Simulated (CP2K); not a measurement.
# PH (SMILES [PH]) at UHF/STO-3G

What is the energy change on altering one bond length of PH at UHF/STO-3G? 

The results are computed with CP2K 2026.2.

8 further runs of the same task are left out: 4 that didn't finish, 4 set aside as unsound or not needed.

### Step 1. Starting point

PH has 2 atoms, charge 0, and is taken as a triplet. As SMILES, `[PH]`. The shape is that of a PBE0-D4/def2-TZVP optimisation.

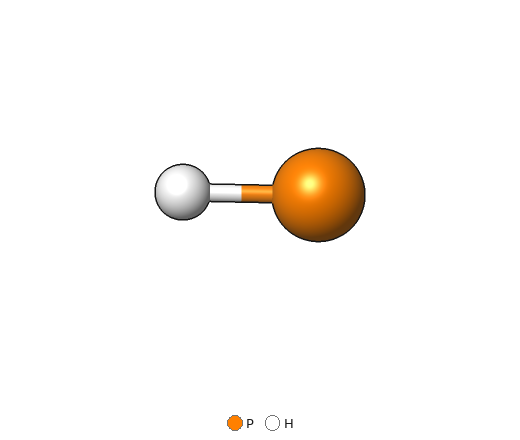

The structure, seen from a chosen angle (phosphorus orange, hydrogen white).

### Step 2. The energy at UHF/STO-3G

Contents of mol.inp:

```
&GLOBAL
  PROJECT_NAME mol
  RUN_TYPE ENERGY
  PRINT_LEVEL MEDIUM
&END GLOBAL

&FORCE_EVAL
  METHOD Quickstep
  &DFT
    BASIS_SET_FILE_NAME ./sto_3g.basis
    POTENTIAL_FILE_NAME POTENTIAL
    MULTIPLICITY 3
    UKS T
    &QS
      METHOD GAPW
      EPS_DEFAULT 1.0E-10
    &END QS
    &MGRID
      CUTOFF 280
      REL_CUTOFF 50
      NGRIDS 4
    &END MGRID
    &POISSON
      PERIODIC NONE
      POISSON_SOLVER MULTIPOLE
    &END POISSON
    &SCF
      SCF_GUESS ATOMIC
      EPS_SCF 1.0E-06
      MAX_SCF 50
      &OT
        MINIMIZER DIIS
        PRECONDITIONER FULL_ALL
      &END OT
      &OUTER_SCF
        EPS_SCF 1.0E-06
        MAX_SCF 10
      &END OUTER_SCF
    &END SCF
    &XC
      &XC_FUNCTIONAL NONE
      &END XC_FUNCTIONAL
      &HF
        FRACTION 1
        &SCREENING
          EPS_SCHWARZ 1.0E-10
        &END SCREENING
        &MEMORY
          MAX_MEMORY 1050
        &END MEMORY
      &END HF
    &END XC
    &PRINT
      &MOMENTS
        PERIODIC F
        REFERENCE COM
        MAX_MOMENT 1
      &END MOMENTS
      &MO_CUBES
        NLUMO 5
        NHOMO -1
        WRITE_CUBE F
      &END MO_CUBES
      &LOWDIN ON
      &END LOWDIN
      &HIRSHFELD OFF
      &END HIRSHFELD
      &MO_MOLDEN ON
        NDIGITS 8
        NLUMO 5
      &END MO_MOLDEN
    &END PRINT
  &END DFT
  &SUBSYS
    &CELL
      ABC 7 7 8.4
      PERIODIC NONE
    &END CELL
    &COORD
      P      0.000000     0.000000    -0.014610
      H      0.000000     0.000000     1.413680
    &END COORD
    &TOPOLOGY
      &CENTER_COORDINATES
      &END CENTER_COORDINATES
    &END TOPOLOGY
    &KIND P
      BASIS_SET STO-3G
      POTENTIAL ALL
      LEBEDEV_GRID 194
      RADIAL_GRID 100
    &END KIND
    &KIND H
      BASIS_SET STO-3G
      POTENTIAL ALL
      LEBEDEV_GRID 194
      RADIAL_GRID 100
    &END KIND
  &END SUBSYS
&END FORCE_EVAL
```

Run with:

```
$ OMP_NUM_THREADS=1 cp2k.psmp -i mol.inp -o mol.out
```

What it wrote:

```text
CP2K| version string:                                       CP2K version 2026.2
[...]
 GLOBAL| Method name                                                        CP2K
[...]
 GLOBAL| Run type                                                         ENERGY
[...]
 DFT| Spin unrestricted (spin-polarized) Kohn-Sham calculation               UKS
 DFT| Multiplicity                                                             3
[...]
 DFT| Charge                                                                   0
[...]
 QS| Method:                                                                GAPW
[...]
 QS| Density cutoff [a.u.]:                                                140.0
[...]
 QS| Relative density cutoff [a.u.]:                                        25.0
[...]
                             - Atoms:                                          2
[...]
                             - Spherical basis functions:                     10
[...]
 Number of electrons:                                                          9
[...]
     1 OT DIIS     0.15E+00    0.2     1.21605587      -302.0336290773 -3.02E+02
[...]
    13 OT DIIS     0.15E+00    0.1     0.00000018      -337.4411903273 -2.46E-10
  *** SCF run converged in    13 steps ***
[...]
  Overlap energy of the core charge distribution:               0.00000007001735
  Self energy of the core charge distribution:               -149.01821384054983
  Core Hamiltonian energy:                                   -187.90598502444431
  Hartree energy:                                              31.89056213507835
  Exchange-correlation energy:                                  0.00000000000000
  Hartree-Fock Exchange energy:                               -23.23209892167566
[...]
                     Mulliken Population Analysis
 #  Atom  Element  Kind  Atomic population (alpha,beta) Net charge  Spin moment
       1     P        1         8.479659     6.359827     0.160514     2.119832
       2     H        2         0.520341     0.640173    -0.160514    -0.119832
 # Total charge and spin        9.000000     7.000000    -0.000000     2.000000
[...]
  Dipole moment [Debye]
    X= -0.4075910E-05 Y= -0.2197428E-05 Z=  0.2625377E+00  Total=      0.2625377
[...]
 HOMO - LUMO gap [eV] :   16.025764
 ENERGY| Total FORCE_EVAL ( QS ) energy [hartree]           -337.441190327312142
[...]
```

Run time: 8.7 s. Hardware: 1 thread of Arm Neoverse V2, shared host; peak memory 0.31 GiB.

### Step 3. The distorted shape at the same level

Contents of calc.inp:

```
&force_eval
  method QUICKSTEP
  &dft
    basis_set_file_name ./sto_3g.basis
    potential_file_name POTENTIAL
    multiplicity 3
    spin_polarized T
    &qs
      method GAPW
      eps_default 1.0E-10
    &end qs
    &mgrid
      cutoff 280
      rel_cutoff 50
      ngrids 4
    &end mgrid
    &poisson
      periodic NONE
      poisson_solver MULTIPOLE
    &end poisson
    &scf
      scf_guess ATOMIC
      eps_scf 1.0E-06
      max_scf 50
      &ot
        minimizer DIIS
        preconditioner FULL_ALL
      &end ot
      &outer_scf
        eps_scf 1.0E-06
        max_scf 10
      &end outer_scf
    &end scf
    &xc
      &xc_functional NONE
      &end xc_functional
      &hf
        fraction 1
        &screening
          eps_schwarz 1.0E-10
        &end screening
        &memory
          max_memory 1050
        &end memory
      &end hf
    &end xc
    &print
      &moments
        periodic F
        reference COM
        max_moment 1
      &end moments
      &mo_cubes
        nlumo 1
        nhomo -1
        write_cube F
      &end mo_cubes
      &lowdin ON
      &end lowdin
      &hirshfeld OFF
      &end hirshfeld
    &end print
  &end dft
  &subsys
    &cell
      abc 7 7 8.6
      periodic NONE
    &end cell
    &coord
      SCALED T
      P    0.50000000   0.50000000   0.40450581
      H    0.50000000   0.50000000   0.59549419
    &end coord
    &kind P
      basis_set STO-3G
      potential ALL
      lebedev_grid 194
      radial_grid 100
    &end kind
    &kind H
      basis_set STO-3G
      potential ALL
      lebedev_grid 194
      radial_grid 100
    &end kind
  &end subsys
&end force_eval

&global
  project_name calc
  run_type ENERGY
  print_level MEDIUM
&end global
```

Run with:

```
$ OMP_NUM_THREADS=1 cp2k.psmp -i calc.inp -o calc.out
```

What it wrote:

```text
CP2K| version string:                                       CP2K version 2026.2
[...]
 GLOBAL| Method name                                                        CP2K
[...]
 GLOBAL| Run type                                                         ENERGY
[...]
 DFT| Spin unrestricted (spin-polarized) Kohn-Sham calculation               UKS
 DFT| Multiplicity                                                             3
[...]
 DFT| Charge                                                                   0
[...]
 QS| Method:                                                                GAPW
[...]
 QS| Density cutoff [a.u.]:                                                140.0
[...]
 QS| Relative density cutoff [a.u.]:                                        25.0
[...]
                             - Atoms:                                          2
[...]
                             - Spherical basis functions:                     10
[...]
 Number of electrons:                                                          9
[...]
     1 OT DIIS     0.15E+00    0.2     1.23100902      -300.5680375962 -3.01E+02
[...]
    15 OT DIIS     0.15E+00    0.1     0.00000048      -337.4170738867 -1.10E-10
  *** SCF run converged in    15 steps ***
[...]
  Overlap energy of the core charge distribution:               0.00000000028752
  Self energy of the core charge distribution:               -149.01821384054983
  Core Hamiltonian energy:                                   -187.94394848280649
  Hartree energy:                                              31.92423359250693
  Exchange-correlation energy:                                  0.00000000000000
  Hartree-Fock Exchange energy:                               -23.19855917248059
[...]
                     Mulliken Population Analysis
 #  Atom  Element  Kind  Atomic population (alpha,beta) Net charge  Spin moment
       1     P        1         8.533547     6.300069     0.166384     2.233478
       2     H        2         0.466453     0.699931    -0.166384    -0.233478
 # Total charge and spin        9.000000     7.000000     0.000000     2.000000
[...]
  Dipole moment [Debye]
    X=  0.1393315E-04 Y=  0.1551670E-04 Z= -0.1088530E+00  Total=      0.1088530
[...]
 HOMO - LUMO gap [eV] :   15.864153
 ENERGY| Total FORCE_EVAL ( QS ) energy [hartree]           -337.417073886672540
[...]
```

It took 9 s on 1 thread of Arm Neoverse V2, shared host; peak memory 0.31 GiB.

### Step 4. Results

At UHF/STO-3G:

```
                                                         quantity          value
                                        first shape: total energy  -337.44119 Eh
                                       first shape: dipole moment         0.26 D
                  first shape: HOMO energy (highest over α and β)       -7.16 eV
                   first shape: LUMO energy (lowest over α and β)        7.95 eV
                                                first shape: ⟨S²⟩          2.012
                                    distorted shape: total energy  -337.41707 Eh
                                   distorted shape: dipole moment         0.11 D
              distorted shape: HOMO energy (highest over α and β)       -7.24 eV
               distorted shape: LUMO energy (lowest over α and β)        7.93 eV
                                            distorted shape: ⟨S²⟩          2.045
energy change with the P1–H2 bond stretched from 1.428 to 1.643 Å       0.656 eV
```

What this shows: With the P1–H2 bond stretched from 1.428 to 1.643 Å the energy rises by 0.66 eV (15.1 kcal/mol). The first shape isn't relaxed at this level, so the change isn't measured from a minimum. The minimal basis adds a large error of its own.
